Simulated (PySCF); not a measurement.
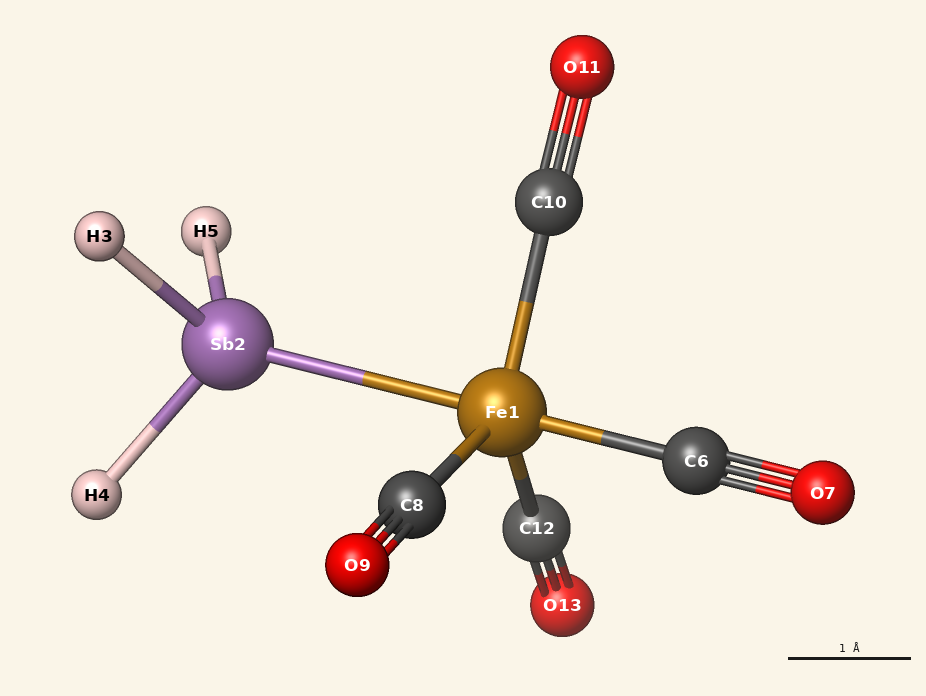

Orthographic view with a scale bar. Charge 0, singlet. The geometry was computed by an optimisation with PBE0-D3(BJ)/def2-SVP. No frequency run is at hand to confirm it as a minimum.

Write Cartesian coordinates in Å in the frame of the picture: x to the right, y up, z towards the viewer, origin at the mean of the atomic positions.

```xyz
13
C4H3FeO4Sb
Fe   0.56  -0.14   0.20
Sb  -1.71   0.42  -0.63
H   -2.77   1.32   0.35
H   -2.79  -0.82  -1.05
H   -1.89   1.36  -2.04
C    2.16  -0.54   0.80
O    3.20  -0.80   1.19
C   -0.19  -0.90   1.62
O   -0.64  -1.40   2.56
C    0.94   1.60   0.23
O    1.22   2.71   0.26
C    0.84  -1.10  -1.27
O    1.05  -1.73  -2.21
```

The PBE0-D3(BJ)/def2-SVP geometry optimisation behind this (13 atoms in its input) needed 3.6 min on one thread of Arm Neoverse V2, with a peak memory of 0.9 GiB. The host was shared, so the time is rough.
